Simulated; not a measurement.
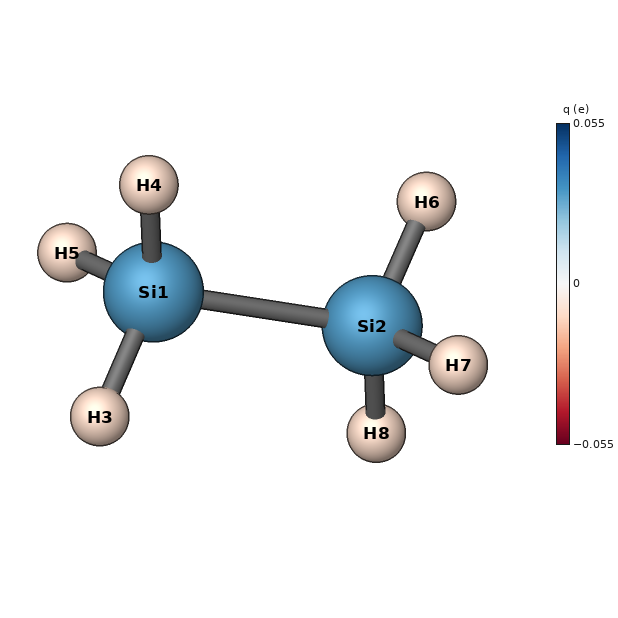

Atoms are coloured by their Mulliken charges. Computed geometry: PBE0-D4/def2-TZVP optimisation. Properties computed with RKS PBE0-D4/def2-TZVP.

Give the Mulliken charges atom by atom.

```csv
atom,value (e)
Si1,0.03
Si2,0.03
H3,−0.01
H4,−0.01
H5,−0.01
H6,−0.01
H7,−0.01
H8,−0.01
```

Mulliken values depend strongly on the basis set and can even reverse the polarity of a bond.

The PBE0-D4/def2-TZVP relaxation behind this (8 atoms in its input) took 2.9 s (wall time) on 4 threads of Arm Neoverse V1. The host was shared with other jobs. The program was a development build.
